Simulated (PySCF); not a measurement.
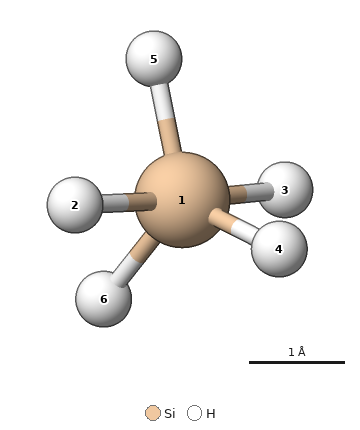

Figure 1. The starting structure (ball-and-stick view, seen at a tilt; atoms are numbered from 1 in the order of the input). Bond lengths as drawn: H–Si 1.47 to 1.67 Å.

Geometry relaxation, with input and output: SiH5 (charge −1) (part 1 of 2)

- system: SiH5, charge −1, SMILES [H][Si-]([H])([H])([H])[H]
- method: HF/DZVP, RHF, dispersion D4, IEF-PCM solvent water (PySCF 2.14.0)

The atoms were displaced at random from an optimised geometry. Figures and captions count atoms from 1; the log counts them from 0 in places.

### The input (calc.py)
```python
from pyscf import gto, solvent
from pyscf.geomopt.geometric_solver import kernel as optimise

mol = gto.Mole()
mol.atom = '''
Si     0.003582     0.017750    -0.004336
H     -0.041059     0.023879     1.663934
H     -0.003530     0.050669    -1.644354
H      1.469550     0.002531     0.036202
H     -0.785609     1.314338     0.040739
H     -0.714348    -1.355591    -0.009649
'''
mol.max_memory = 1860
mol.cart = True
mol.basis = 'dzvp'
mol.charge = -1
mol.verbose = 3
mol.build()

mf = mol.RHF()
mf = mf.density_fit(auxbasis='cc-pvqz-jkfit')
mf = mf.PCM()
mf.with_solvent.method = 'IEF-PCM'
mf.with_solvent.eps = 78.3553
mf.disp = 'd4'
converged, mol_eq = optimise(mf, maxsteps=50, convergence_set='TURBOMOLE', coordsys='hdlc')
print('converged:', converged)
print(mol_eq.tostring())

mf.reset(mol_eq)
mol = mol_eq
mf.kernel()
e_tot = mf.e_tot
print('Final energy', e_tot)
```

Launched with:
```bash
OMP_NUM_THREADS=1 python calc.py
```

### What the program printed
```
#|     Arguments passed to driver run_optimizer():      |#
convergence_set           TURBOMOLE
coordsys                  hdlc
customengine              <pyscf.geomopt.geometric_solver.PySCFEngine object>
maxiter                   50
----------------------------------------------------------
Custom engine selected.
Bonds will be generated from interatomic distances less than 1.20 times sum of covalent radii
18 internal coordinates being used (instead of 18 Cartesians)
Internal coordinate system (atoms numbered from 1):
Distance 1-2
Distance 1-3
Distance 1-4
Distance 1-5
Distance 1-6
Angle 3-1-4
Angle 3-1-5
Angle 3-1-6
Angle 4-1-6
Angle 5-1-6
Out-of-Plane 1-2-4-3
Out-of-Plane 1-2-5-3
Out-of-Plane 1-2-6-3
Out-of-Plane 1-4-5-6
Cartesian-X 1
Cartesian-X 2
Cartesian-X 3
Cartesian-X 4
Cartesian-X 5
Cartesian-X 6
Cartesian-Y 1
Cartesian-Y 2
Cartesian-Y 3
Cartesian-Y 4
Cartesian-Y 5
Cartesian-Y 6
Cartesian-Z 1
Cartesian-Z 2
Cartesian-Z 3
Cartesian-Z 4
Cartesian-Z 5
Cartesian-Z 6
<class 'geometric.internal.Distance'> : 5
<class 'geometric.internal.Angle'> : 5
<class 'geometric.internal.OutOfPlane'> : 4
<class 'geometric.internal.CartesianX'> : 6
<class 'geometric.internal.CartesianY'> : 6
<class 'geometric.internal.CartesianZ'> : 6
> ===== Optimization Info: ====
> Job type: Energy minimization
> Maximum number of optimization cycles: 50
> Initial / maximum trust radius (Angstrom): 0.100 / 0.300
> Convergence Criteria:
> Will converge when all 5 criteria are reached:
>  |Delta-E| < 1.00e-06
>  RMS-Grad  < 5.00e-04
>  Max-Grad  < 1.00e-03
>  RMS-Disp  < 5.00e-04
>  Max-Disp  < 1.00e-03
> === End Optimization Info ===

Geometry optimization cycle 1
Cartesian coordinates (Angstrom)
 Atom        New coordinates             dX        dY        dZ
  Si   0.003582   0.017750  -0.004336    0.000000  0.000000  0.000000
   H  -0.041059   0.023879   1.663934    0.000000  0.000000  0.000000
   H  -0.003530   0.050669  -1.644354    0.000000  0.000000  0.000000
   H   1.469550   0.002531   0.036202    0.000000  0.000000  0.000000
   H  -0.785609   1.314338   0.040739    0.000000  0.000000  0.000000
   H  -0.714348  -1.355591  -0.009649    0.000000  0.000000  0.000000

WARN: Mole.unit (angstrom) is changed to Bohr

WARN: PCM is an experimental feature. It is still in testing.
Features and APIs may be changed in the future.

converged SCF energy = -291.8048015312
--------------- PCMDFRHF_Scanner (+PCM) gradients ---------------
         x                y                z
0 Si     0.0211265290     0.0073534120    -0.0029846350
1 H    -0.0007902912     0.0021616542     0.0024813239
2 H    -0.0004757797     0.0004553585    -0.0034631884
3 H    -0.0117299463    -0.0010692802     0.0008532255
4 H    -0.0025470527     0.0033074173     0.0027433341
5 H    -0.0055834591    -0.0122085618     0.0003699398
----------------------------------------------
cycle 1: E = -291.804801531  dE = -291.805  norm(grad) = 0.0296305
Step    0 : Gradient = 1.210e-02/2.257e-02 (rms/max) Energy = -291.8048015312
Hessian Eigenvalues: 4.93003e-02 4.93543e-02 5.00000e-02 ... 1.04804e-01 1.23810e-01 1.39251e-01

Geometry optimization cycle 2
Cartesian coordinates (Angstrom)
 Atom        New coordinates             dX        dY        dZ
  Si  -0.014525   0.014192   0.002787   -0.018107 -0.003558  0.007123
   H  -0.036077   0.002506   1.661046    0.004982 -0.021373 -0.002888
   H  -0.006136   0.043887  -1.628604   -0.002606 -0.006782  0.015750
   H   1.481966   0.010888   0.035807    0.012416  0.008357 -0.000395
   H  -0.785118   1.308564   0.021623    0.000491 -0.005774 -0.019116
   H  -0.711525  -1.326461  -0.010124    0.002823  0.029130 -0.000475

WARN: PCM is an experimental feature. It is still in testing.
Features and APIs may be changed in the future.

converged SCF energy = -291.806073543345
--------------- PCMDFRHF_Scanner (+PCM) gradients ---------------
         x                y                z
0 Si     0.0021403006     0.0022187302    -0.0021859824
1 H     0.0004229114     0.0003291518     0.0017406515
2 H    -0.0002617226     0.0003217302    -0.0006391653
3 H    -0.0021158821    -0.0009321451     0.0007959598
4 H    -0.0001259819     0.0006040362     0.0001309387
5 H    -0.0000596254    -0.0025415032     0.0001575977
----------------------------------------------
cycle 2: E = -291.806073543  dE = -0.00127201  norm(grad) = 0.00557178
Step    1 : Displace = 2.106e-02/2.930e-02 (rms/max) Trust = 1.000e-01 (=) Grad = 2.275e-03/3.779e-03 (rms/max) E (change) = -291.8060735433 (-1.272e-03) Quality = 1.179
Hessian Eigenvalues: 4.78700e-02 4.99932e-02 4.99999e-02 ... 1.04766e-01 1.19688e-01 1.38940e-01

Geometry optimization cycle 3
Cartesian coordinates (Angstrom)
 Atom        New coordinates             dX        dY        dZ
  Si  -0.015242   0.011383   0.007012   -0.000717 -0.002809  0.004225
   H  -0.041281  -0.002358   1.656723   -0.005204 -0.004865 -0.004323
   H  -0.005331   0.040235  -1.622858    0.000805 -0.003652  0.005746
   H   1.488248   0.016842   0.030282    0.006282  0.005954 -0.005525
   H  -0.783638   1.305231   0.021252    0.001480 -0.003333 -0.000371
   H  -0.714170  -1.317757  -0.009876   -0.002646  0.008704  0.000248

WARN: PCM is an experimental feature. It is still in testing.
Features and APIs may be changed in the future.

converged SCF energy = -291.806162969948
--------------- PCMDFRHF_Scanner (+PCM) gradients ---------------
         x                y                z
0 Si    -0.0008459475    -0.0001310294    -0.0015080985
1 H    -0.0002082232     0.0001953263     0.0010655353
2 H    -0.0002609229     0.0002548899     0.0002219932
3 H    -0.0001311596    -0.0006490101     0.0000511389
4 H     0.0002770121    -0.0000750805    -0.0000001466
5 H     0.0011692411     0.0004049038     0.0001695776
----------------------------------------------
cycle 3: E = -291.80616297  dE = -8.94266e-05  norm(grad) = 0.00254747
Step    2 : Displace = 7.570e-03/1.043e-02 (rms/max) Trust = 1.414e-01 (+) Grad = 1.040e-03/1.734e-03 (rms/max) E (change) = -291.8061629699 (-8.943e-05) Quality = 1.172
Hessian Eigenvalues: 3.78016e-02 4.99951e-02 5.00000e-02 ... 1.11346e-01 1.28310e-01 1.56679e-01

Geometry optimization cycle 4
Cartesian coordinates (Angstrom)
 Atom        New coordinates             dX        dY        dZ
  Si  -0.015172   0.010590   0.010001    0.000070 -0.000793  0.002989
   H  -0.040115  -0.006009   1.652927    0.001166 -0.003651 -0.003796
   H  -0.002810   0.037472  -1.620835    0.002521 -0.002763  0.002023
   H   1.490555   0.022605   0.029874    0.002307  0.005764 -0.000409
   H  -0.783722   1.304600   0.020938   -0.000084 -0.000631 -0.000314
   H  -0.720150  -1.315683  -0.010368   -0.005980  0.002074 -0.000492

WARN: PCM is an experimental feature. It is still in testing.
Features and APIs may be changed in the future.

converged SCF energy = -291.806194114433
--------------- PCMDFRHF_Scanner (+PCM) gradients ---------------
         x                y                z
0 Si    -0.0013103524    -0.0002722832    -0.0008965075
1 H    -0.0002038226     0.0000886941     0.0005716774
2 H    -0.0001876321     0.0001754846     0.0003502609
3 H     0.0003764635    -0.0004508809    -0.0000811711
4 H     0.0002918232    -0.0000970765    -0.0000781354
5 H     0.0010335205     0.0005560618     0.0001338758
----------------------------------------------
cycle 4: E = -291.806194114  dE = -3.11445e-05  norm(grad) = 0.00223772
Step    3 : Displace = 4.750e-03/6.303e-03 (rms/max) Trust = 2.000e-01 (+) Grad = 9.135e-04/1.611e-03 (rms/max) E (change) = -291.8061941144 (-3.114e-05) Quality = 1.596
Hessian Eigenvalues: 1.76482e-02 4.99988e-02 5.00000e-02 ... 1.07090e-01 1.25821e-01 1.51174e-01

Geometry optimization cycle 5
Cartesian coordinates (Angstrom)
 Atom        New coordinates             dX        dY        dZ
  Si  -0.013917   0.009322   0.014628    0.001255 -0.001268  0.004628
   H  -0.036292  -0.011543   1.646683    0.003823 -0.005534 -0.006243
   H   0.002724   0.032749  -1.619286    0.005535 -0.004723  0.001549
   H   1.492910   0.033024   0.030962    0.002355  0.010419  0.001088
   H  -0.784463   1.303403   0.021505   -0.000742 -0.001196  0.000567
   H  -0.732376  -1.313380  -0.011957   -0.012227  0.002303 -0.001588

WARN: PCM is an experimental feature. It is still in testing.
Features and APIs may be changed in the future.

converged SCF energy = -291.806222628566
--------------- PCMDFRHF_Scanner (+PCM) gradients ---------------
         x                y                z
0 Si    -0.0007744224    -0.0000792967     0.0002198975
1 H    -0.0000706836     0.0000372737    -0.0003183522
2 H    -0.0000696019     0.0000310979     0.0002575728
3 H     0.0004609974    -0.0001084084    -0.0001160100
4 H     0.0001333737     0.0000956399    -0.0000678728
5 H     0.0003203368     0.0000236937     0.0000247648
----------------------------------------------
cycle 5: E = -291.806222629  dE = -2.85141e-05  norm(grad) = 0.00109878
Step    4 : Displace = 8.507e-03/1.240e-02 (rms/max) Trust = 2.828e-01 (+) Grad = 4.486e-04/8.089e-04 (rms/max) E (change) = -291.8062226286 (-2.851e-05) Quality = 1.108
Hessian Eigenvalues: 1.62826e-02 4.98310e-02 5.00000e-02 ... 1.07971e-01 1.25001e-01 1.43144e-01

Geometry optimization cycle 6
Cartesian coordinates (Angstrom)
 Atom        New coordinates             dX        dY        dZ
  Si  -0.013241   0.009257   0.014752    0.000676 -0.000065  0.000124
   H  -0.035170  -0.012604   1.646791    0.001122 -0.001061  0.000108
   H   0.004225   0.032153  -1.620168    0.001501 -0.000596 -0.000882
   H   1.492606   0.034695   0.031839   -0.000304  0.001671  0.000878
   H  -0.785028   1.302686   0.021801   -0.000565 -0.000717  0.000296
   H  -0.734806  -1.312612  -0.012480   -0.002430  0.000768 -0.000523

WARN: PCM is an experimental feature. It is still in testing.
Features and APIs may be changed in the future.

converged SCF energy = -291.806226019572
--------------- PCMDFRHF_Scanner (+PCM) gradients ---------------
         x                y                z
0 Si    -0.0002760077     0.0000610791     0.0002690496
1 H    -0.0000197122     0.0000297539    -0.0003151380
2 H    -0.0000652074    -0.0000043061     0.0001217925
3 H     0.0001809516    -0.0000676056    -0.0000541869
4 H     0.0000591414     0.0001413317    -0.0000377868
5 H     0.0001208344    -0.0001602530     0.0000162696
----------------------------------------------
cycle 6: E = -291.80622602  dE = -3.39101e-06  norm(grad) = 0.000614561
Step    5 : Displace = 1.671e-03/2.563e-03 (rms/max) Trust = 3.000e-01 (+) Grad = 2.509e-04/3.903e-04 (rms/max) E (change) = -291.8062260196 (-3.391e-06) Quality = 1.524
Hessian Eigenvalues: 1.35609e-02 3.90097e-02 4.99998e-02 ... 1.08345e-01 1.27278e-01 1.53865e-01

Geometry optimization cycle 7
Cartesian coordinates (Angstrom)
 Atom        New coordinates             dX        dY        dZ
  Si  -0.012397   0.009054   0.014409    0.000844 -0.000203 -0.000343
   H  -0.033998  -0.014063   1.648053    0.001173 -0.001459  0.001262
   H   0.006564   0.031830  -1.621686    0.002339 -0.000323 -0.001518
   H   1.492189   0.036601   0.033063   -0.000417  0.001906  0.001223
   H  -0.786024   1.301019   0.022222   -0.000996 -0.001667  0.000421
   H  -0.737748  -1.310865  -0.013525   -0.002942  0.001747 -0.001045

WARN: PCM is an experimental feature. It is still in testing.
Features and APIs may be changed in the future.

converged SCF energy = -291.806228797226
--------------- PCMDFRHF_Scanner (+PCM) gradients ---------------
         x                y                z
0 Si     0.0002126674     0.0001049668     0.0001955875
1 H     0.0000298895     0.0000332538    -0.0001593946
2 H    -0.0000616097    -0.0000377780    -0.0000532777
3 H    -0.0001405008    -0.0000165544     0.0000097842
4 H     0.0000001909     0.0001161445     0.0000003440
5 H    -0.0000406374    -0.0002000327     0.0000069566
```

Time and hardware: the PySCF run behind this (6 atoms in its input) took 15 s of wall time on one thread of Intel Xeon 6975P-C (Granite Rapids). The host was shared with other jobs.
